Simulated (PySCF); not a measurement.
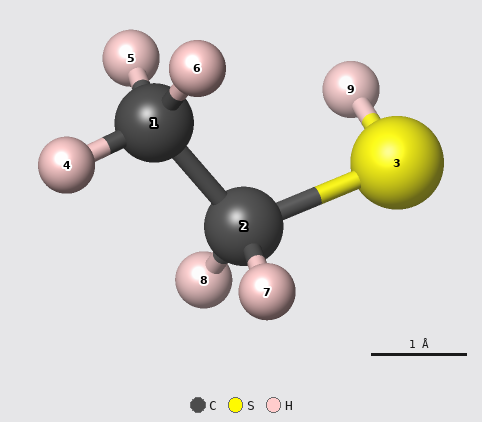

Figure 1. The structure (ball-and-stick view, seen at a tilt; atoms are numbered from 1 in the order of the input).

## Excited-state calculation of C$_{2}$H$_{6}$S

System: C$_{2}$H$_{6}$S (ethanethiol), SMILES CCS.
Method: TDDFT X3LYP/def2-SVPD, vertical, gas phase, core orbitals frozen in the response (PySCF 2.14.0).

The geometry comes from this level: GFN2-xTB. It belongs to a series of runs on one base structure; here: X3LYP/def2-SVPD; 3 states; guess vsap.

**The input**
```
{"job": {"kind": "uv", "xc": "X3LYP", "basis": "def2-SVPD", "nstates": 3, "ntriplets": 5, "tda": false, "scf": {"guess": "vsap"}}, "charge": 0, "multiplicity": 1}
C     -0.792617     0.531214     0.101105
C      0.097986    -0.677518    -0.109450
S      1.715544    -0.499828     0.726176
H     -1.763720     0.359117    -0.359286
H     -0.349372     1.419492    -0.346002
H     -0.938828     0.715437     1.163098
H     -0.340832    -1.571827     0.331774
H      0.288173    -0.859515    -1.167313
H      2.097228     0.589421     0.061959
```

The first line tells a small driver script what to run in PySCF; the rest is the geometry in Å.

Command:
```bash
OMP_NUM_THREADS=1 python <driver script> task.json out
```

**Log**
```
final grid: 66400 points
cycle   1  E = -473.3242526597  dE =  3.463e+00  |g| = 3.078e+00  |ddm| = 1.025e+01
cycle   2  E = -462.9243009995  dE =  1.040e+01  |g| = 6.380e+00  |ddm| = 1.531e+01
cycle   3  E = -477.1164466902  dE = -1.419e+01  |g| = 1.485e+00  |ddm| = 1.238e+01
cycle   4  E = -477.5981063797  dE = -4.817e-01  |g| = 7.441e-01  |ddm| = 2.814e+00
cycle   5  E = -477.7428474242  dE = -1.447e-01  |g| = 2.729e-01  |ddm| = 9.622e-01
cycle   6  E = -477.7650312888  dE = -2.218e-02  |g| = 5.894e-02  |ddm| = 4.465e-01
cycle   7  E = -477.7660838073  dE = -1.053e-03  |g| = 1.574e-02  |ddm| = 1.295e-01
cycle   8  E = -477.7661524805  dE = -6.867e-05  |g| = 3.992e-03  |ddm| = 2.813e-02
cycle   9  E = -477.7661564664  dE = -3.986e-06  |g| = 1.011e-03  |ddm| = 6.663e-03
cycle  10  E = -477.7661567245  dE = -2.581e-07  |g| = 2.447e-04  |ddm| = 1.688e-03
cycle  11  E = -477.7661567456  dE = -2.115e-08  |g| = 3.664e-05  |ddm| = 5.042e-04
cycle  12  E = -477.7661567461  dE = -4.551e-10  |g| = 6.813e-06  |ddm| = 7.501e-05
converged SCF energy = -477.7661567461

Static polarisability (au): isotropic 48.844, principal 43.174 45.944 57.415

Singlet excitations
state   eV       nm        f      main configurations
  1   5.3134    233.3   0.01094   H->L 0.93
  2   5.9620    208.0   0.03183   H->L+1 0.96
  3   6.6834    185.5   0.02721   H->L+2 0.56, H->L+3 0.32

Triplet excitations (Tamm-Dancoff, eV): 4.9503 5.5604 6.5062 6.7588 6.8064
```

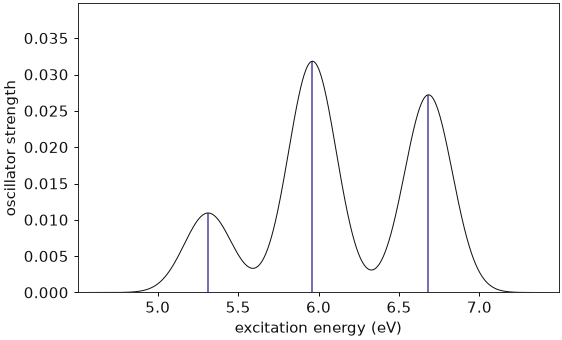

Figure 2. Computed excitations as sticks (degenerate states added up, dark ones marked on the axis), with a Gaussian envelope of 0.35 eV full width at half maximum, scaled to the tallest. Of the 3 states the lowest lies at 5.31 eV (f = 0.011); the strongest line is at 5.96 eV, or 208 nm (f = 0.032).

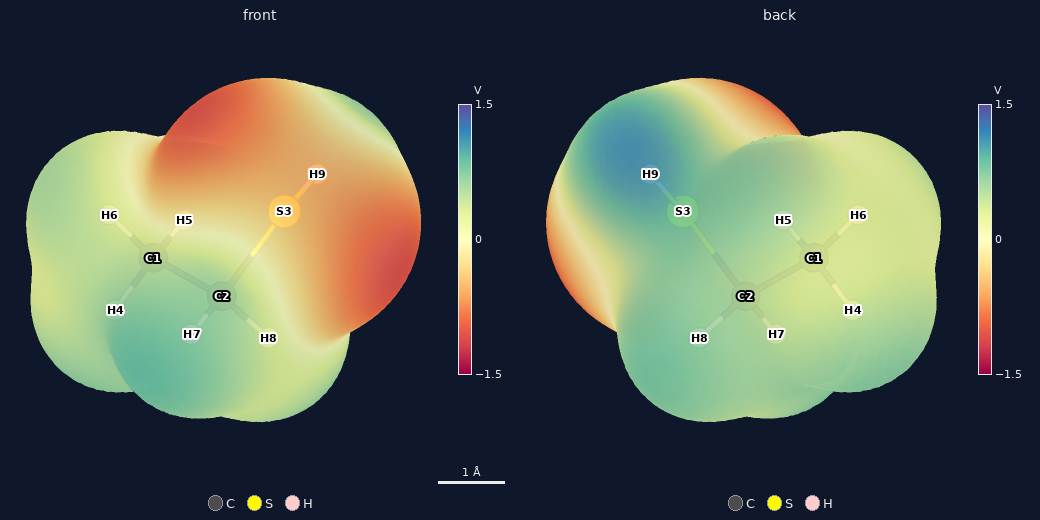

Figure 3. The electrostatic potential painted on the density surface at 0.002 e/bohr³, seen at a tilt and from behind; red is negative and blue positive. A positive charge is drawn to the negative regions and a negative charge to the positive ones. Its dipole moment is 1.73 D.

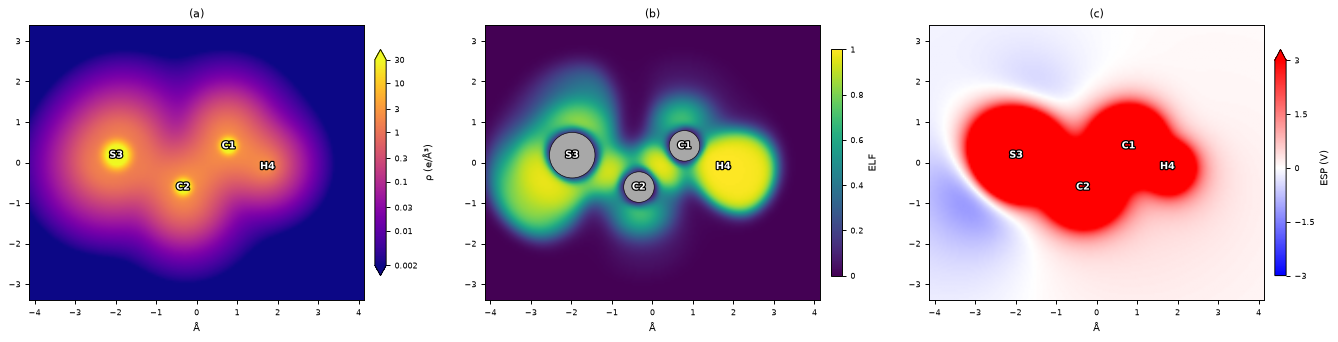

Figure 4. (a) total electron density; (b) ELF; (c) molecular electrostatic potential on the plane of atoms C2, C1 and H4. Grey discs, where drawn, cover atomic cores. Atoms in the plane: C, S and H. C–H (1.09 Å): ρ is about 2 e/Å³ halfway; the ELF climbs to about 1 towards the hydrogen, as it does in any bond to H (a covalent bond by its length).

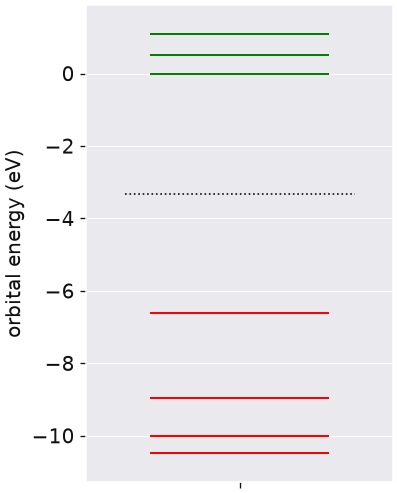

Figure 5. Orbital energies near the frontier; the dotted line parts filled from empty levels, and levels within 0.02 eV of each other stand side by side. Highest filled −6.62 eV, lowest empty −0.01 eV, 6.61 eV apart.

**Summary**

```csv
quantity,value
outcome,converged
total energy,−477.766157 hartree
HOMO,−6.62 eV
LUMO,−0.01 eV
dipole moment,1.73 D
mean polarisability,48.84 a.u.
lowest singlet excitation,5.31 eV
hardware,"1 CPU thread, shared host"
wall time,7 s
peak memory,0.5 GiB
```

**Notes**

Settings noted for this run: X3LYP/def2-SVPD; 3 states; guess vsap.

Hardware used: one thread of Intel Xeon Platinum 8488C. The machine was shared with other jobs.
